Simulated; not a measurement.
# I(V) of Pt(100) / 5.0 Å / 2 layers Ir(100) / 4.5 Å / Pt(100)

Aim: the current through Pt(100) / 5.0 Å / 2 layers Ir(100) / 4.5 Å / Pt(100) against voltage, with the density solved under bias.

Method: plane-wave DFT, PBE, PAW files; density and current solved under bias between two reservoirs (Landauer), atoms on ideal sites; PAW set soft_1.

## 1. Starting point

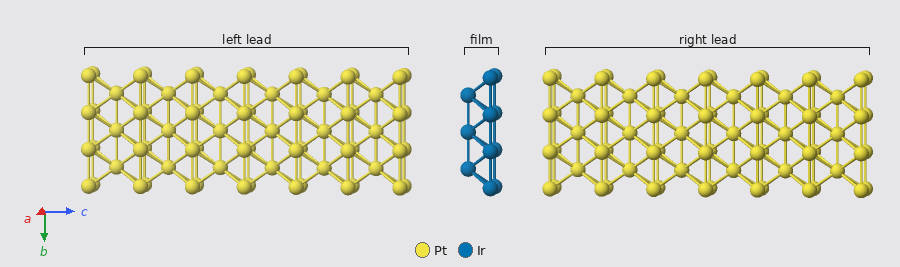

Start, viewed from the side, with the c axis across the page; platinum yellow, iridium blue. 1×3×1 cells are drawn. Some periodic images of atoms are drawn too.

The cell holds 28 atoms: 26 Pt and 2 Ir. Cell: a = 2.773 Å, b = 2.773 Å, c = 72.401 Å, α = 90.0°, β = 90.0°, γ = 90.0°. It derives from Pt and Ir. Regions: left lead, 13 atoms (13 Pt); right lead, 13 atoms (13 Pt); film, 2 atoms (2 Ir). Vacuum lies along c.

## 2. With a voltage probe of 25 meV

The density is solved on a 7×7 mesh with one point along the slab's normal, since vacuum closes the cell; the transmission takes a finer 14×14 mesh, because tunnelling weighs small parts of the zone. The current is taken at 300 K, and the energy step of 0.036 eV resolves that Fermi function; the density is filled with the wider smearing of 0.1 eV, which the coarser mesh needs. The outer part of each lead acts as a reservoir. The middle film gets a voltage probe: a level width of 0.025 eV and a Fermi level of its own, at which no net current enters it.

k

input.yaml

```yaml
crystal:
  lattice:
    - [2.7731313745, 0.0, 0.0]
    - [0.0, 2.7731313745, 0.0]
    - [0.0, 0.0, 72.4014787422]
  atoms:
    - { symbol: Pt, position: [0.0, 0.0, 0.0966831082] }
    - { symbol: Pt, position: [0.5, 0.5, 0.1237668091] }
    - { symbol: Pt, position: [0.0, 0.0, 0.1508505101] }
    - { symbol: Pt, position: [0.5, 0.5, 0.1779342111] }
    - { symbol: Pt, position: [0.0, 0.0, 0.205017912] }
    - { symbol: Pt, position: [0.5, 0.5, 0.232101613] }
    - { symbol: Pt, position: [0.0, 0.0, 0.259185314] }
    - { symbol: Pt, position: [0.5, 0.5, 0.2862690149] }
    - { symbol: Pt, position: [0.0, 0.0, 0.3133527159] }
    - { symbol: Pt, position: [0.5, 0.5, 0.3404364169] }
    - { symbol: Pt, position: [0.0, 0.0, 0.3675201179] }
    - { symbol: Pt, position: [0.5, 0.5, 0.3946038188] }
    - { symbol: Pt, position: [0.0, 0.0, 0.4216875198] }
    - { symbol: Ir, position: [0.5, 0.5, 0.4907468828] }
    - { symbol: Ir, position: [0.0, 0.0, 0.5161590535] }
    - { symbol: Pt, position: [0.0, 0.0, 0.5783124802] }
    - { symbol: Pt, position: [0.5, 0.5, 0.6053961812] }
    - { symbol: Pt, position: [0.0, 0.0, 0.6324798821] }
    - { symbol: Pt, position: [0.5, 0.5, 0.6595635831] }
    - { symbol: Pt, position: [0.0, 0.0, 0.6866472841] }
    - { symbol: Pt, position: [0.5, 0.5, 0.7137309851] }
    - { symbol: Pt, position: [0.0, 0.0, 0.740814686] }
    - { symbol: Pt, position: [0.5, 0.5, 0.767898387] }
    - { symbol: Pt, position: [0.0, 0.0, 0.794982088] }
    - { symbol: Pt, position: [0.5, 0.5, 0.8220657889] }
    - { symbol: Pt, position: [0.0, 0.0, 0.8491494899] }
    - { symbol: Pt, position: [0.5, 0.5, 0.8762331909] }
    - { symbol: Pt, position: [0.0, 0.0, 0.9033168918] }
kpoints:
  mp_grid: { grid: [7, 7, 1] }
hamiltonian:
  xc: pbe
  pseudopotentials: { kind: paw, paw: { folder: soft_1 } }
scf:
  occupations: { method: fermi_dirac, width: 0.1 }
  max_iter: 80
output:
  current_voltage:
    leads: [[5, 7], [20, 22]]
    bias: [0.5]
    kmesh: [14, 14]
    de: 0.036
    electrode_ends: [12, 15]
    voltage_probe: { sites: [13, 14], broadening: 0.025 }
  write_potential: true
  write_density: true
  volumetric_format: npy
```

Command:

```
> dft run input.yaml --threads 4 --pin off --max-ram 15360MiB --backend cpu --events-out ev --progress --plain --runs-dir out
```

Numbers of over 12 decimals in the logs are rounded to 6 here.

What it wrote:

```text
Engine: dft, aarch64-unknown-linux-gnu
Pseudopotentials: kind: paw
Pseudopotential: Pt, paw, valence charge 18, recommended cutoff 420 eV (normal), soft_1/Pt.paw
Pseudopotential: Ir, paw, valence charge 17, recommended cutoff 420 eV (normal), soft_1/Ir.paw
Functional definition: PBE
  parameter kappa = 0.804
  parameter beta = 0.066725
  exchange = pbe_x(kappa = kappa, mu = beta*pi^2/3)
  correlation = pbe_c(beta = beta)
Crystal: 28 atoms, lattice volume = 556.786 Å³
Basis set: ecut = 420 eV, 11093 PW (Γ)
Bands: 302, of which v1, the nominal top of the filled ones, is band 251 counted from 1 (250 counted from 0)
Symmetry: 8 space group operations
Space group: P4mm (ITA 99), of the structure as read, at distance tolerance 8.2e-5 Å
k-points: 10 of 49
Non-local potential: Pt, projectors of the file, l = 0: 3, l = 1: 2, l = 2: 2, l = 3: 1
Non-local potential: Ir, projectors of the file, l = 0: 3, l = 1: 2, l = 2: 2, l = 3: 1
PAW form: soft (Blöchl's): semilocal exchange-correlation on the pseudo side does not see the compensation charge
PAW one-centre angular grid: Pt, 590 points (default); XC on 64 Gauss nodes
PAW one-centre angular grid: Ir, 590 points (default); XC on 64 Gauss nodes
Initial wavefunctions: pseudopotential atomic-orbital guess
Functional: x = pbe(κ = 0.804, μ = 0.219515), c = pbe(β = 0.066725)
SCF iter   1: F=—  HF=-349524.551260 eV  |F-HF|=—  |Δ(HF+E_count)|=         —  Δρ=9.80e-2  dr2=1.54e3  ethr=3.10e-3  ⟨swp⟩=6.4  Hψ=11379  notcnv=0  defer=68
preconditioner: auto → LDOS  [metal: Δε(μ)=0.009 eV  Ē_g=7.882 eV  σ=0.100 eV  W_gap=0.02  n_scr=192 (ndim 8)  ℏωp=26.2 eV  f_vac=0.205  D(μ)=43.74/eV (n_scr^D=542)  β→1.0]
SCF iter   2: F=—  HF=-349529.726611 eV  |F-HF|=—  |Δ(HF+E_count)|=    5.18e0  Δρ=1.34e-1  dr2=4.70e3  ethr=3.10e-3  ⟨swp⟩=3.6  Hψ=7206  notcnv=0  defer=228  recentre
SCF iter   3: F=—  HF=-349511.726912 eV  |F-HF|=—  |Δ(HF+E_count)|=    1.80e1  Δρ=3.68e-2  dr2=4.68e2  ethr=3.10e-3  ⟨swp⟩=3.1  Hψ=6535  notcnv=0  defer=262
SCF iter   4: F=—  HF=-349510.298732 eV  |F-HF|=—  |Δ(HF+E_count)|=    1.43e0  Δρ=8.58e-3  dr2=5.84e0  ethr=3.10e-3  ⟨swp⟩=1.9  Hψ=3711  notcnv=0  defer=233
SCF iter   5: F=—  HF=-349510.233315 eV  |F-HF|=—  |Δ(HF+E_count)|=   6.54e-2  Δρ=5.09e-3  dr2=7.33e0  ethr=1.16e-3  ⟨swp⟩=2.0  Hψ=4290  notcnv=0  defer=233
SCF iter   6: F=—  HF=-349510.211955 eV  |F-HF|=—  |Δ(HF+E_count)|=   2.14e-2  Δρ=2.84e-3  dr2=2.69e0  ethr=1.16e-3  ⟨swp⟩=1.2  Hψ=3471  notcnv=0  defer=235
SCF iter   7: F=—  HF=-349510.206918 eV  |F-HF|=—  |Δ(HF+E_count)|=   5.04e-3  Δρ=7.17e-4  dr2=3.21e-2  ethr=5.35e-4  ⟨swp⟩=1.2  Hψ=2782  notcnv=0  defer=235
SCF iter   8: F=—  HF=-349510.205013 eV  |F-HF|=—  |Δ(HF+E_count)|=   1.91e-3  Δρ=3.55e-4  dr2=1.01e-2  ethr=6.39e-6  ⟨swp⟩=2.1  Hψ=4123  notcnv=0  defer=235
SCF iter   9: F=—  HF=-349510.204959 eV  |F-HF|=—  |Δ(HF+E_count)|=   5.36e-5  Δρ=1.58e-4  dr2=4.00e-3  ethr=2.01e-6  ⟨swp⟩=1.4  Hψ=3046  notcnv=0  defer=235
SCF iter  10: F=—  HF=-349510.204942 eV  |F-HF|=—  |Δ(HF+E_count)|=   1.73e-5  Δρ=6.86e-5  dr2=1.93e-4  ethr=7.97e-7  ⟨swp⟩=1.4  Hψ=2798  notcnv=0  defer=235
SCF iter  11: F=—  HF=-349510.204962 eV  |F-HF|=—  |Δ(HF+E_count)|=   2.01e-5  Δρ=2.23e-5  dr2=6.18e-6  ethr=3.85e-8  ⟨swp⟩=2.3  Hψ=4123  notcnv=0  defer=235
SCF iter  12: F=—  HF=-349510.205213 eV  |F-HF|=—  |Δ(HF+E_count)|=   2.51e-4  Δρ=8.61e-6  dr2=2.13e-6  ethr=1.23e-9  ⟨swp⟩=2.2  Hψ=4394  notcnv=0  defer=235
SCF iter  13: F=—  HF=-349510.205213 eV  |F-HF|=—  |Δ(HF+E_count)|=   4.66e-8  Δρ=4.41e-6  dr2=3.10e-7  ethr=4.25e-10  ⟨swp⟩=2.1  Hψ=3563  notcnv=0  defer=235
SCF iter  14: F=-349510.205213 eV  HF=-349510.205213 eV  |F-HF|=7.06e-8  |Δ(HF+E_count)|=   1.69e-8  Δρ=2.18e-6  dr2=7.78e-8  ethr=1.99e-11  ⟨swp⟩=12.0  Hψ=11192  notcnv=0
SCF 1 converged in 14 iterations: F = -349510.205213 eV  dr2 = 7.78e-8
  greatest PAW one-centre occupation: 1.000 electrons in one spin orbital (limit 2), on the Pt atom at site 6 (counted from 0), in its partial waves of l = 0
bias +0 V, iteration  1: dr2 2.65e-1 eV, mean Fermi level 16.3885 eV
bias +0 V, iteration  2: dr2 8.64e-3 eV, mean Fermi level 16.3873 eV
bias +0 V, iteration  3: dr2 3.64e-3 eV, mean Fermi level 16.3893 eV
bias +0 V, iteration  4: dr2 6.57e-4 eV, mean Fermi level 16.3893 eV
bias +0 V, iteration  5: dr2 1.27e-4 eV, mean Fermi level 16.3898 eV
bias +0 V, iteration  6: dr2 9.91e-6 eV, mean Fermi level 16.3896 eV
bias +0 V, iteration  7: dr2 3.78e-6 eV, mean Fermi level 16.3895 eV
bias +0 V, iteration  8: dr2 7.99e-7 eV, mean Fermi level 16.3895 eV
bias +0 V, iteration  9: dr2 6.84e-8 eV, mean Fermi level 16.3895 eV
transmission: 195 of 1944 steps passed
transmission: 392 of 1944 steps passed
[...]
transmission: 1944 of 1944 steps passed
bias +0.5 V, iteration  1: dr2 2.79e3 eV, mean Fermi level 16.4345 eV
bias +0.5 V, iteration  2: dr2 5.29e2 eV, mean Fermi level 16.4129 eV
bias +0.5 V, iteration  3: dr2 1.34e1 eV, mean Fermi level 16.3998 eV
bias +0.5 V, iteration  4: dr2 4.34e-1 eV, mean Fermi level 16.4030 eV
bias +0.5 V, iteration  5: dr2 1.18e-1 eV, mean Fermi level 16.4033 eV
bias +0.5 V, iteration  6: dr2 2.89e-3 eV, mean Fermi level 16.4037 eV
bias +0.5 V, iteration  7: dr2 1.59e-3 eV, mean Fermi level 16.4036 eV
bias +0.5 V, iteration  8: dr2 1.48e-3 eV, mean Fermi level 16.4040 eV
bias +0.5 V, iteration  9: dr2 3.35e-4 eV, mean Fermi level 16.4038 eV
bias +0.5 V, iteration 10: dr2 1.11e-5 eV, mean Fermi level 16.4037 eV
bias +0.5 V, iteration 11: dr2 4.55e-7 eV, mean Fermi level 16.4037 eV
bias +0.5 V, iteration 12: dr2 1.34e-7 eV, mean Fermi level 16.4037 eV
bias +0.5 V, iteration 13: dr2 3.33e-8 eV, mean Fermi level 16.4037 eV
transmission: 195 of 1944 steps passed
transmission: 392 of 1944 steps passed
[...]
transmission: 1944 of 1944 steps passed
bias +0.5 V, iteration  1: dr2 1.84e-1 eV, mean Fermi level 16.4055 eV
bias +0.5 V, iteration  2: dr2 8.65e-3 eV, mean Fermi level 16.4046 eV
bias +0.5 V, iteration  3: dr2 7.49e-5 eV, mean Fermi level 16.4052 eV
bias +0.5 V, iteration  4: dr2 1.59e-5 eV, mean Fermi level 16.4049 eV
bias +0.5 V, iteration  5: dr2 6.65e-7 eV, mean Fermi level 16.4050 eV
bias +0.5 V, iteration  6: dr2 9.35e-7 eV, mean Fermi level 16.4049 eV
bias +0.5 V, iteration  7: dr2 2.07e-8 eV, mean Fermi level 16.4050 eV
transmission: 195 of 1944 steps passed
transmission: 392 of 1944 steps passed
[...]
transmission: 1944 of 1944 steps passed
bias +0.5 V, iteration  1: dr2 3.09e-2 eV, mean Fermi level 16.4042 eV
bias +0.5 V, iteration  2: dr2 1.58e-3 eV, mean Fermi level 16.4046 eV
bias +0.5 V, iteration  3: dr2 9.64e-6 eV, mean Fermi level 16.4043 eV
bias +0.5 V, iteration  4: dr2 5.88e-6 eV, mean Fermi level 16.4045 eV
bias +0.5 V, iteration  5: dr2 1.55e-7 eV, mean Fermi level 16.4044 eV
bias +0.5 V, iteration  6: dr2 5.39e-8 eV, mean Fermi level 16.4044 eV
transmission: 195 of 1944 steps passed
transmission: 392 of 1944 steps passed
[...]
transmission: 1944 of 1944 steps passed
WARN: The output density's exchange-correlation potential varies sharply where the density is thin. Do not read a vacuum level from v_tot or v_xc, or from such a field of the output density. On a cell that repeats whose density bears no net charge and no dipole along the vacuum's axis use v_es (v_loc + v_h of the components); under efield.dipole_correction with no amplitude use v_es + v_field, which holds any externa [...]
SCF converged after 14 iterations
Free energy (F): -349510.205213 eV
Harris-Foulkes:  -349510.205213 eV  (|F-HF|=7.06e-8)
Internal energy: -349508.605431 eV  (E = F + TS)
E sigma→0 (E₀):  -349509.405322 eV
Entropy (-TS):   -1.599782 eV (-57.135 meV/atom)
Fermi energy:    16.384005 eV
--- Per-component energies (eV) ---
  E_band       = -7029.181377
  E_kinetic    = 16597.342436
  E_local      = -752404.702696  (includes V_loc(G=0)·N_el)
  E_nonlocal   = 5682.654899
  E_hartree    = 369736.985047
  E_xc         = -6494.558966
  E_vxc        = -7560.273509  (∫ρ·V_xc dr)
  E_paw        = -265111.792662  (= ΣΔE_a)
  E_vpaw       = -8818.243148  (= ΣTr[D̂ρ^β])
  E_aug_tail   = 0.029944  (compensation charges beyond the density's cutoff)
  E_ewald      = 282485.436567
  E_smearing   = -1.599782  (= −TS)
  E_closure    = -0.000000  (closes the sum)
  Σ components = -349510.205213   (vs F -349510.205213, Δ=0.00e0)
--- Band table (eV; the first three rows and the last of 10) ---
  k-point 0: bands = [... 247 lower, 15.9375, 16.0065, 16.0069, 16.0556, 16.1183, 16.1266, 16.1708, 16.1712, ... 47 higher]
  k-point 1: bands = [... 247 lower, 15.6634, 15.6905, 15.6912, 15.9277, 15.9285, 15.9877, 16.0495, 16.0548, ... 47 higher]
  k-point 2: bands = [... 247 lower, 15.9036, 15.9049, 15.9945, 16.0549, 16.0895, 16.0901, 16.1764, 16.1776, ... 47 higher]
  k-point 9: bands = [... 247 lower, 16.9993, 17.0149, 17.0164, 17.2413, 17.3422, 17.3430, 17.9479, 18.1998, ... 47 higher]
--- Current–voltage curve ---
  leads      : [5, 7] from 7.00 to 30.53 and [20, 22] from 41.87 to 65.40 Å, reservoirs outside 21.97 and 50.43
  electrodes : end at 30.53 and 41.87 Å
  density    : 309 bands, filled at a thermal energy of 1.000e-1 eV; current at 300 K
  bias (V)   current (A)   every other point   every other energy   edges, levels   drop (V)   electrons moved   misfit (meV)   iterations
        +0      0.0000e0            0.0000e0             0.0000e0        0.0000e0     +0.000            0.00e0           37.4   9
      +0.5     2.3151e-6           1.1048e-6            2.3493e-6       2.9810e-8     +0.495           7.43e-3           37.6   26
  At 0 V the conductance is 5.7807e-6 S, 7.5169e13 S/m².
```

It took 39 min on 4 threads of Arm Neoverse N1, shared host; peak memory 4.1 GiB.

This step gave:

```yaml
free_energy: -349510.2052 eV
energy_at_zero_smearing: -349509.4053 eV
fermi_energy: 16.38 eV
conductance_at_0_v: 7.52e13 S/m²
conductance_at_0_v_per_cell: 0.07461 G₀
current_at_0p5_v: 2.32e-6 A
voltage_drop_at_0p5_v: 0.4954 V
cell_area: 7.690 Å²
i_v_at_the_lowest_positive_bias_per_cell: 0.05976 G₀
```

Cell area 7.690 Å². The current through one cell, I by bias:

```tsv
bias (V)	current through one cell, I (μA)
0.000	0
0.500	2.32
```

Curves for up to five of the biases; the window between the two Fermi levels is ±V/2. The transmission per spin, zone mean by energy, zero at the mean Fermi level; read off at these points:

```tsv
energy (eV)	0 V	0.5 V
-0.540	-	0.0634
-0.432	-	0.0858
-0.288	0.0718	0.0563
-0.252	0.0796	0.0536
-0.180	0.0644	0.0557
-0.072	0.0528	0.0362
0.000	0.0467	0.0410
0.072	0.0329	0.0340
0.180	0.0288	0.0172
0.252	0.0331	0.00832
0.288	0.0295	0.00688
0.432	-	0.00658
0.540	-	0.0167
```

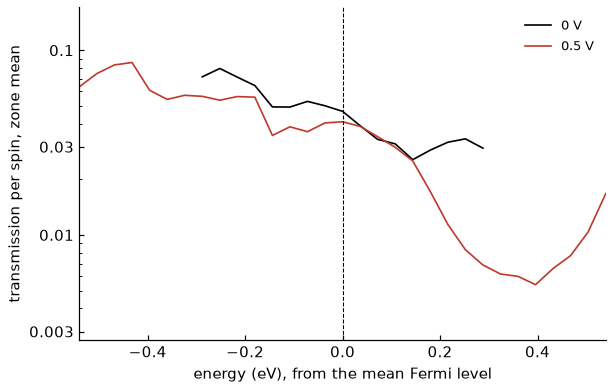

Transmission per spin, zone mean, plotted against energy.

Table of open channels of the leads at 0 V, zone mean by energy, zero at the Fermi level:

```tsv
energy (eV)	channels left	channels right
-0.288	2.39	2.39
-0.252	2.53	2.53
-0.216	2.45	2.45
-0.180	2.51	2.51
-0.144	2.51	2.51
-0.108	2.27	2.27
-0.072	2.12	2.12
-0.036	1.95	1.95
0.000	1.99	1.99
0.036	1.80	1.80
0.072	1.54	1.54
0.108	1.31	1.31
0.144	1.33	1.33
0.180	1.23	1.23
0.216	1.23	1.21
0.252	1.15	1.15
0.288	1.17	1.17
```

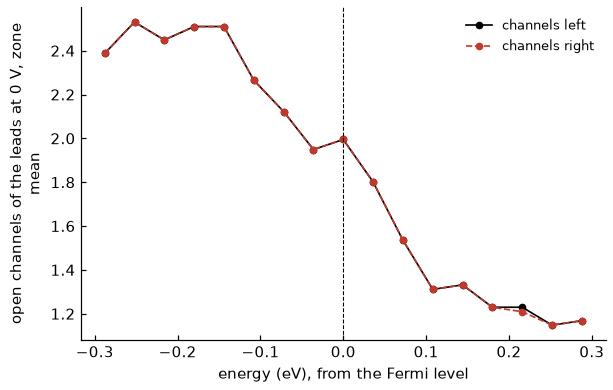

Open channels of the leads at 0 V, zone mean against energy.

The Hartree potential energy less that at 0 V, planar mean, 0.5 V by z:

```tsv
z (Å)	Hartree potential energy less that at 0 V, planar mean, 0.5 V (eV)
0	0.0166
5	0.239
10	0.265
15	0.264
20	0.262
25	0.263
30	0.259
35	-0.158
40	-0.205
45	-0.232
50	-0.233
55	-0.233
60	-0.235
65	-0.235
70	-0.0923
```

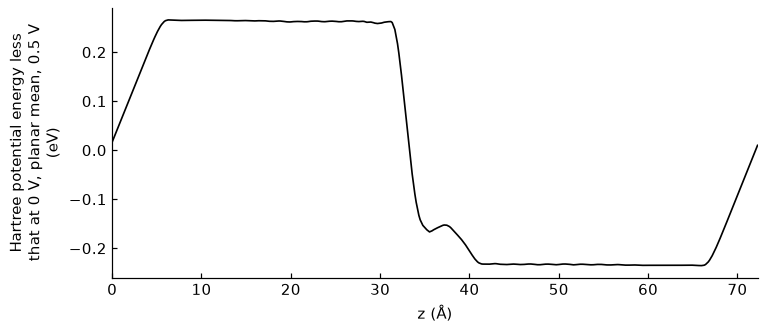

Hartree potential energy less that at 0 V, planar mean, 0.5 V, plotted against z.

The biased cycles converged, and the potential of a lead differs from one period to the next by at most 38 meV, within some hundredths of an eV as wanted.

By hand: at 0.5 V the transmission averages 0.0353 per spin between −V/2 and V/2, so I ≈ G0 T V = 7.748×10⁻⁵ S × 0.0353 × 0.5 V = 1.4e-6 A, against 2.3e-6 A from the program's sum. The listed transmission is the coherent part alone; the rest of the current passes by way of the voltage probe.

(Continued in part 2 of 2.)

[Logs are printed without paths, hosts, clocks, repeated set-up lines and the standing remarks that a program may print on its own settings, such as how far it seeks lower states.]

[Hosts, paths, dates, database ids (printed as entryN), source tags and the programs' standing remarks are cut or masked in the printed files.]
